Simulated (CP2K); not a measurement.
# Near-edge X-ray absorption of protonated methanol by TDDFT

Aim: the absorption lines of gas-phase protonated methanol (C K and O K edges), atom by atom, and how they depend on functional, basis and the core-level correction.

Calculated with CP2K 2026.2; linear-response TDDFT with core-valence separation, all-electron GAPW.

### 1. Set-up

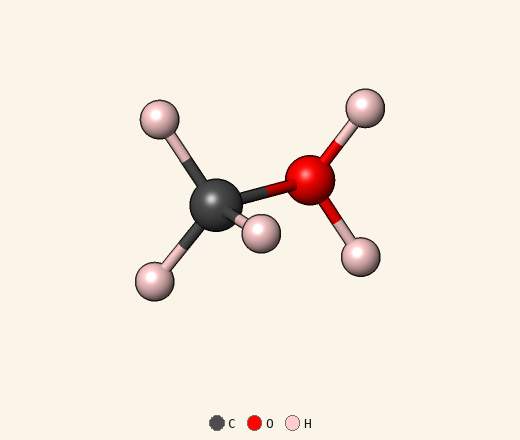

The cell as given, tilted (carbon dark grey, oxygen red, hydrogen pink).

Bond lengths: C1–O2 1.404 Å, C1–H3 1.093 Å, C1–H4 1.093 Å, C1–H5 1.093 Å, O2–H6 0.991 Å, O2–H7 0.991 Å. Angles: C1–O2–H6 111.7°, C1–O2–H7 111.7°, H6–O2–H7 111.3°, O2–C1–H3 109.3°, O2–C1–H4 109.3°, O2–C1–H5 109.5°, H3–C1–H4 109.5°, H3–C1–H5 109.6°, H4–C1–H5 109.6°.

### 2. Relaxing the start structure

The start structure is a rough guess, built from the bonding pattern.

File run.inp:

```
&GLOBAL
  PROJECT mol
  RUN_TYPE GEO_OPT
  PRINT_LEVEL LOW
  PREFERRED_DIAG_LIBRARY SCALAPACK
&END GLOBAL
&MOTION
  &GEO_OPT
    OPTIMIZER BFGS
    MAX_ITER 60
    MAX_FORCE 6.0E-4
    MAX_DR 6.0E-3
    RMS_DR 3.0E-3
  &END GEO_OPT
&END MOTION
&FORCE_EVAL
  &DFT
    BASIS_SET_FILE_NAME BASIS_MOLOPT_UZH
    POTENTIAL_FILE_NAME POTENTIAL_UZH
    CHARGE 1
    &MGRID
      CUTOFF 320
      REL_CUTOFF 40
    &END MGRID
    &POISSON
      PERIODIC NONE
      PSOLVER WAVELET
    &END POISSON
    &SCF
      EPS_SCF 1.0E-6
      MAX_SCF 60
    &END SCF
    &XC
      &XC_FUNCTIONAL PBE
      &END XC_FUNCTIONAL
    &END XC
  &END DFT
  &SUBSYS
    &CELL
      ABC 10 10 10
      PERIODIC NONE
    &END CELL
    &TOPOLOGY
      &CENTER_COORDINATES
      &END CENTER_COORDINATES
    &END TOPOLOGY
    &COORD
      C    -0.554200    0.097200   -0.044200
      O     0.823900   -0.098800   -0.230700
      H    -1.106500   -0.635500   -0.637300
      H    -0.822700    1.105200   -0.369000
      H    -0.800200   -0.025700    1.013300
      H     1.099600   -1.020000    0.010800
      H     1.360100    0.577600    0.257000
    &END COORD
    &KIND C
      BASIS_SET TZV2P-MOLOPT-PBE-GTH-q4
      POTENTIAL GTH-PBE-q4
    &END KIND
    &KIND O
      BASIS_SET TZV2P-MOLOPT-PBE-GTH-q6
      POTENTIAL GTH-PBE-q6
    &END KIND
    &KIND H
      BASIS_SET TZV2P-MOLOPT-PBE-GTH-q1
      POTENTIAL GTH-PBE-q1
    &END KIND
  &END SUBSYS
&END FORCE_EVAL
```

The run is started by

```sh
OMP_NUM_THREADS=2 cp2k.psmp -i run.inp -o run.out
```

Numbers of over 12 decimals in the logs are rounded to 6 here.

Output:

```text
 [... set-up and first SCF ...]
    13 DIIS/Diag.  0.62E-06    0.4     0.00000094       -24.3712048750 -4.31E-12
  *** SCF run converged in    13 steps ***
  Electronic density on regular grids:        -14.0000001244       -0.0000001244
  Core density on regular grids:               14.9999999992       -0.0000000008
  Total charge density on r-space grids:        0.9999998748
  Total charge density g-space grids:           0.9999998748
  Overlap energy of the core charge distribution:               9.21754e-07
[...]
Total charge density on r-space grids:        1.0000001276
  Total charge density g-space grids:           1.0000001276
  Overlap energy of the core charge distribution:               9.22167e-07
  Self energy of the core charge distribution:                -61.904900
  Core Hamiltonian energy:                                     18.304224
  Hartree energy:                                              25.983380
  Exchange-correlation energy:                                 -6.761721
  Total energy:                                               -24.379016
 ENERGY| Total FORCE_EVAL ( QS ) energy [hartree]            -24.379016
```

Elapsed: 3.6 min, on 2 threads of Arm Neoverse V2, shared host; peak memory 0.6 GiB; 6 min of CPU time.

The optimisation converged. Bond lengths (Å): C1–O2 1.530, C–H 1.092, O–H 0.985.

### 3. C K edge, PBEh(45%), aug-cc-pVTZ

One atom of each bonding pattern is excited: C1 (bonded to O and 3 H).

File run.inp:

```
&GLOBAL
  PROJECT mol
  RUN_TYPE ENERGY
  PRINT_LEVEL LOW
  PREFERRED_DIAG_LIBRARY SCALAPACK
&END GLOBAL
&FORCE_EVAL
  &DFT
    BASIS_SET_FILE_NAME EMSL_BASIS_SETS
    POTENTIAL_FILE_NAME POTENTIAL
    AUTO_BASIS RI_XAS MEDIUM
    CHARGE 1
    &MGRID
      CUTOFF 300
      REL_CUTOFF 50
      NGRIDS 5
    &END MGRID
    &QS
      METHOD GAPW
    &END QS
    &POISSON
      PERIODIC NONE
      PSOLVER WAVELET
    &END POISSON
    &SCF
      SCF_GUESS ATOMIC
      EPS_SCF 1.0E-07
      MAX_SCF 60
    &END SCF
    &XC
      &XC_FUNCTIONAL
        &HYB_GGA_XC_PBEH
          _BETA 0.45
        &END HYB_GGA_XC_PBEH
      &END XC_FUNCTIONAL
      &HF
        FRACTION 0.45
        &MEMORY
          MAX_MEMORY 3600
        &END MEMORY
      &END HF
    &END XC
    &XAS_TDP
      &DONOR_STATES
        DEFINE_EXCITED BY_INDEX
        ATOM_LIST 1
        STATE_TYPES 1s
        N_SEARCH 2
        LOCALIZE
      &END DONOR_STATES
      TAMM_DANCOFF T
      N_EXCITED 30
      GRID C 150 200
      &KERNEL
        RI_REGION 3
        &XC_FUNCTIONAL
          &HYB_GGA_XC_PBEH
            _BETA 0.45
          &END HYB_GGA_XC_PBEH
        &END XC_FUNCTIONAL
        &EXACT_EXCHANGE
          FRACTION 0.45
        &END EXACT_EXCHANGE
      &END KERNEL
    &END XAS_TDP
    &LOCALIZE
    &END LOCALIZE
  &END DFT
  &SUBSYS
    &CELL
      ABC 11 11 11
      PERIODIC NONE
    &END CELL
    &TOPOLOGY
      &CENTER_COORDINATES
      &END CENTER_COORDINATES
    &END TOPOLOGY
    &COORD
      C    -0.600517    0.172694   -0.183269
      O     0.870217   -0.206563   -0.000112
      H    -0.979641   -0.554965   -0.904398
      H    -0.568895    1.181478   -0.601361
      H    -1.093091    0.119493    0.791435
      H     1.001485   -1.127841    0.321595
      H     1.370443    0.415705    0.576112
    &END COORD
    &KIND C
      BASIS_SET aug-cc-pVTZ
      POTENTIAL ALL
    &END KIND
    &KIND O
      BASIS_SET aug-cc-pVTZ
      POTENTIAL ALL
    &END KIND
    &KIND H
      BASIS_SET aug-cc-pVTZ
      POTENTIAL ALL
    &END KIND
  &END SUBSYS
&END FORCE_EVAL
```

Output:

```text
[banner, memory and clock lines left out]
 [... set-up lines ...]
 [... banner ...]
 TOTAL NUMBERS AND MAXIMUM NUMBERS
  Total number of            - Atomic kinds:                                   3
                             - Atoms:                                          7
                             - Shell sets:                                    71
                             - Shells:                                        73
                             - Primitive Cartesian functions:                 99
                             - Cartesian basis functions:                    235
                             - Spherical basis functions:                    207
  Maximum angular momentum of the orbital basis functions:                     3
 SCF PARAMETERS         Density guess:                                    ATOMIC
                        max_scf:                                              60
                        max_scf_history:                                       0
                        max_diis:                                              4
                        eps_scf:                                        1.00E-07
                        eps_scf_history:                                0.00E+00
                        eps_diis:                                       1.00E-01
                        eps_eigval:                                     1.00E-05
                        level_shift [a.u.]:                             0.000000
                        Mixing method:                           DIRECT_P_MIXING
                        No outer SCF
 Extrapolation method: initial_guess
 Number of electrons:                                                         18
 Number of occupied orbitals:                                                  9
 Number of molecular orbitals:                                                 9
 Number of orbital functions:                                                207
 Number of independent orbital functions:                                    207
 SCF WAVEFUNCTION OPTIMIZATION
  Step     Update method      Time    Convergence         Total energy    Change
     1 P_Mix/Diag. 0.40E+00   10.8     0.26075725      -112.4014223953 -1.12E+02
     2 P_Mix/Diag. 0.40E+00    2.0     0.18082077      -113.7797936173 -1.38E+00
     3 P_Mix/Diag. 0.40E+00    2.0     0.11764587      -114.6212212001 -8.41E-01
     4 P_Mix/Diag. 0.40E+00    1.9     0.07332079      -115.1410012122 -5.20E-01
     5 DIIS/Diag.  0.79E-02    2.0     0.04655948      -115.4590068592 -3.18E-01
     6 DIIS/Diag.  0.37E-02    1.9     0.00388314      -115.9453809458 -4.86E-01
     7 DIIS/Diag.  0.79E-02    1.9     0.00584780      -115.9452870041  9.39E-05
     8 DIIS/Diag.  0.24E-02    1.9     0.00188532      -115.9454023817 -1.15E-04
     9 DIIS/Diag.  0.21E-03    1.9     0.00009075      -115.9454093269 -6.95E-06
    10 DIIS/Diag.  0.90E-04    1.9     0.00001252      -115.9454093592 -3.23E-08
    11 DIIS/Diag.  0.78E-05    1.9     0.00000139      -115.9454093617 -2.53E-09
    12 DIIS/Diag.  0.26E-05    1.9     0.00000060      -115.9454093618 -2.12E-11
    13 DIIS/Diag.  0.11E-05    1.9     0.00000020      -115.9454093618 -2.86E-12
    14 DIIS/Diag.  0.57E-07    1.9     0.00000003      -115.9454093618 -4.12E-13
  *** SCF run converged in    14 steps ***
  Electronic density on regular grids:        -14.1405254758        3.8594745242
  Core density on regular grids:               19.0000000000       -0.0000000000
  Hard and soft densities (Lebedev):         -120.2588708139     -116.3993968101
  Total Rho_soft + Rho1_hard - Rho1_soft      -17.9999994796
  Total charge density (r-space):               1.0000005204
  Total Rho_soft + Rho0_soft (g-space):         1.0000004276
  Overlap energy of the core charge distribution:               2.49687e-06
  Self energy of the core charge distribution:               -109.075237
  Core Hamiltonian energy:                                    -11.512894
  Hartree energy:                                              35.114743
  Exchange-correlation energy:                                 -3.988197
  Hartree-Fock Exchange energy:                                -6.703053
  GAPW| Exc from hard and soft atomic rho1:                    -4.758497
  GAPW| local Eh = 1 center integrals:                        -15.022276
  Total energy:                                              -115.945409
  !===========================================================================!
  !                              XAS TDP                                      !
  !    Starting TDDFPT driven X-rays absorption spectroscopy calculations     !
  !===========================================================================!
  # Create and initialize the XAS_TDP environment
 LOCALIZE| The spread relative to a set of orbitals is computed
 LOCALIZE| Orbitals to be localized: Those with index between          1 and        2
 LOCALIZE| Spread defined by the Berry phase operator
 LOCALIZE| Optimal unitary transformation generated by Jacobi algorithm
  XAS_TDP| Reference calculation: Restricted Closed-Shell Kohn-Sham
  XAS_TDP| Tamm-Dancoff Approximation (TDA): On
  XAS_TDP| Transition Dipole Representation: VELOCITY
  XAS_TDP| EPS_PGF_XAS: 1.0E-05 (= EPS_PGF_ORB)
  XAS_TDP| EPS_FILTER: 1.0E-10
  XAS_TDP| Radial Grid(s) Info: Kind,  na,  nr
                                   C, 150, 200
  XAS_TDP| RI Region's Radius:  3.00 Ang
  XAS_TDP| XC Kernel Functional(s) used for the kernel:
 [... set-up lines ...]
  XAS_TDP| Exact Exchange Kernel: Yes
  EXACT_EXCHANGE| Scale: 0.450
  EXACT_EXCHANGE| Potential : Coulomb
  EXACT_EXCHANGE| EPS_SCREENING: 1.0E-08
  XAS_TDP| Overlap matrix occupation:  1.00
  # Localizing core orbitals for better identification
    Spread Functional     sum_in -w_i ln(|z_in|^2)    sum_in w_i(1-|z_in|^2)
                          sum_in w_i(1-|z_in|^2)/n
    Initial Spread (Berry) :                 0.1520759123        0.1518845981
                                             0.0759422991
    Localization by iterative Jacobi rotation
    Localization  for spin   1 converged in      1 iterations
    Spread Functional     sum_in -w_i ln(|z_in|^2)    sum_in w_i(1-|z_in|^2)
                          sum_in w_i(1-|z_in|^2)/n
    Total Spread (Berry) :                   0.1520759089        0.1518845948
                                             0.0759422974
  # Diagonalize localized MOs wrt the KS matrix in the subspace of each excited
    atom for better donor state identification.
  # Assign the relevant subset of the    2  lowest energy MOs to excited atoms
                    Associated    Associated        Distance to   MO spread (Ang^2)
  Spin  MO index    atom index     atom kind    MO center (Ang)   -w_i ln(|z_ij|^2)
     1         2             1             C          1.899E-04           2.759E-02
  # Integrating the xc kernel on the atomic grids ...
      Excited atom, natoms in RI_REGION:
                 1                    7
  # Computing the RI 3-center Coulomb integrals ...
  # Computing the RI 3-center Exchange integrals for batch    1(/   1) of 1 atoms of kind: C
  # Start of calculations for donor state of type 1s for atom   1 of kind C
    The following localized MO(s) have been associated with the donor state(s)
    based on the overlap with the components of a minimal STO basis:
                                             Spin   MO index     overlap(sum)
                                                1          2          1.00031
    The next best overlap for spin 1 is 0.00000 for MO with index    1
    Mulliken population analysis retricted to the associated MO(s) yields:
                                                  Spin  MO index     charge
                                                     1         2      1.001
    Calculations done:
    First singlet XAS excitation energy (eV):                282.782168
  !===========================================================================!
  !     End of TDDFPT driven X-rays absorption spectroscopy calculations      !
  !===========================================================================!
 ENERGY| Total FORCE_EVAL ( QS ) energy [hartree]           -115.945409
```

Wall time 42 s (2 threads); peak memory 2.2 GiB; 76 s of CPU time.

207 basis functions. The leading line of an atom is its first one with 35 % of the strongest within 2.5 eV of its lowest line over the strength cut. The first lines with a strength over 0.0015, states within 0.01 eV together:

| atom | energy (eV) | states | strength, one atom |
| --- | --- | --- | --- |
| C1 (bonded to O and 3 H) | 282.78 | 1 | 0.0721 |
|  | 286.44 | 1 | 0.0040 |
|  | 287.54 | 1 | 0.0294 |
|  | 287.64 | 1 | 0.0376 |
|  | 287.87 | 1 | 0.0099 |
|  | 288.10 | 1 | 0.0096 |
|  | 289.95 | 1 | 0.0085 |

On this uncorrected scale the thresholds (GW2X ionisation energy less its shift, from the run below) lie at C1 294.1 eV; lines above them are discretised continuum.

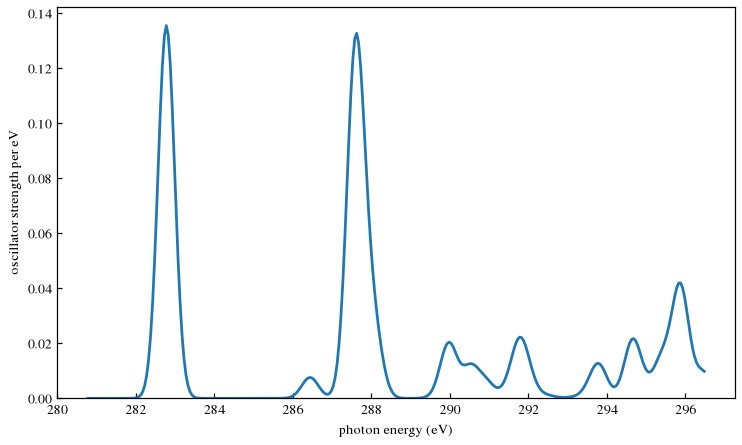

The C K spectrum of all atoms, Gaussian full width 0.5 eV.

### 4. GW2X correction, C K edge

Changed: GW2X switched on. The orbitals of the earlier run with this functional and basis are copied in, so most of the SCF is skipped.

run.inp: that of step 3 with these lines changed.

```diff
@@ -25,3 +25,3 @@
     &SCF
-      SCF_GUESS ATOMIC
+      SCF_GUESS RESTART
       EPS_SCF 1.0E-07
@@ -64,2 +64,4 @@
       &END KERNEL
+      &GW2X
+      &END GW2X
     &END XAS_TDP
```

Output:

```text
 [... SCF ...]
 Total energy:                                              -115.945409
 [...]
  # Start of calculations for donor state of type 1s for atom   1 of kind C
    The following localized MO(s) have been associated with the donor state(s)
    based on the overlap with the components of a minimal STO basis:
                                             Spin   MO index     overlap(sum)
                                                1          2          1.00031
    The next best overlap for spin 1 is 0.00000 for MO with index    1
    Mulliken population analysis retricted to the associated MO(s) yields:
                                                  Spin  MO index     charge
                                                     1         2      1.001
    - GW2X correction for donor MO with spin  1 and MO index    2:
                             iteration                convergence (eV)
                                     1                       11.745859
                                     2                        1.130064
                                     3                        0.005394
      Final GW2X shift for this donor MO (eV):   6.194657
    Calculations done:
    First singlet XAS excitation energy (eV):                288.976825
    Ionization potentials for XPS (GW2X):                    300.277420
  !===========================================================================!
  !     End of TDDFPT driven X-rays absorption spectroscopy calculations      !
  !===========================================================================!
 ENERGY| Total FORCE_EVAL ( QS ) energy [hartree]           -115.391334
```

Elapsed: 18 s, on 2 threads; peak memory 2.4 GiB; 32 s of CPU time.

The closing ENERGY line (-115.391 Ha) differs from the SCF total energy (-115.945 Ha); it is printed after the GW2X step and isn't used here.

Against PBEh(45%) in aug-cc-pVTZ, the leading line moves by +6.20 eV, to 288.98 eV.

| atom | GW2X shift (eV) | core ionisation energy (eV) | leading line (eV) | term value (eV) |
| --- | --- | --- | --- | --- |
| C1 | 6.19 | 300.28 | 288.98 | 11.30 |

### 5. O K edge, PBEh(45%), aug-cc-pVTZ

One atom of each bonding pattern is excited: O2 (bonded to C and 2 H).

run.inp: that of step 4 with these lines changed.

```diff
@@ -45,3 +45,3 @@
         DEFINE_EXCITED BY_INDEX
-        ATOM_LIST 1
+        ATOM_LIST 2
         STATE_TYPES 1s
@@ -52,3 +52,3 @@
       N_EXCITED 30
-      GRID C 150 200
+      GRID O 150 200
       &KERNEL
@@ -64,4 +64,2 @@
       &END KERNEL
-      &GW2X
-      &END GW2X
     &END XAS_TDP
```

Output:

```text
 [... SCF ...]
 Total energy:                                              -115.945409
 [...]
  # Start of calculations for donor state of type 1s for atom   2 of kind O
    The following localized MO(s) have been associated with the donor state(s)
    based on the overlap with the components of a minimal STO basis:
                                             Spin   MO index     overlap(sum)
                                                1          1          0.99806
    The next best overlap for spin 1 is 0.00000 for MO with index    1
    Mulliken population analysis retricted to the associated MO(s) yields:
                                                  Spin  MO index     charge
                                                     1         1      0.998
    Calculations done:
    First singlet XAS excitation energy (eV):                532.695713
  !===========================================================================!
  !     End of TDDFPT driven X-rays absorption spectroscopy calculations      !
  !===========================================================================!
 ENERGY| Total FORCE_EVAL ( QS ) energy [hartree]           -115.945409
```

It took 16 s on 2 threads; peak memory 2.2 GiB; 29 s of CPU time.

207 basis functions. The leading line of an atom is its first one with 35 % of the strongest within 2.5 eV of its lowest line over the strength cut. The first lines with a strength over 0.0015, states within 0.01 eV together:

| atom | energy (eV) | states | strength, one atom |
| --- | --- | --- | --- |
| O2 (bonded to C and 2 H) | 532.70 | 1 | 0.0075 |
|  | 533.83 | 1 | 0.0497 |
|  | 534.12 | 1 | 0.0440 |
|  | 537.26 | 1 | 0.0033 |
|  | 537.65 | 1 | 0.0069 |
|  | 538.26 | 1 | 0.0037 |
|  | 539.19 | 1 | 0.0021 |

On this uncorrected scale the thresholds (GW2X ionisation energy less its shift, from the run below) lie at O2 543.1 eV; lines above them are discretised continuum.

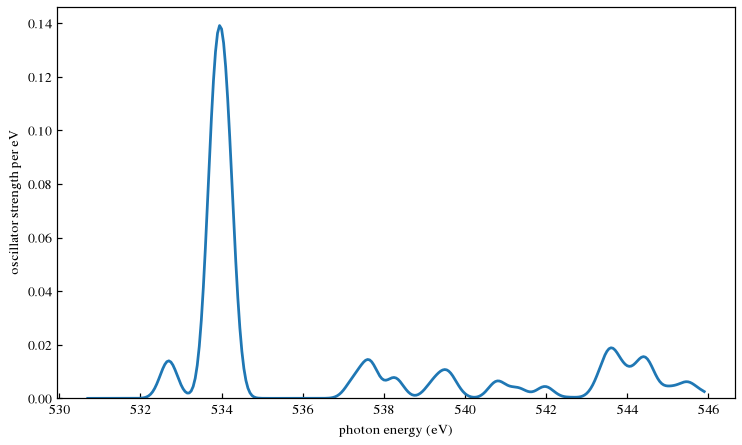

The O K spectrum of all atoms, Gaussian full width 0.5 eV.

(Part 1 of 3 ends here.)

[Banner, clock and machine lines of the logs are left out without a mark of their own.]

[Logs are printed without paths, hosts, clocks, repeated set-up lines and the standing remarks that a program may print on its own settings, such as how far it seeks lower states.]

[Hosts, paths, dates, database ids (printed as entryN), source tags and the programs' standing remarks are cut or masked in the printed files.]
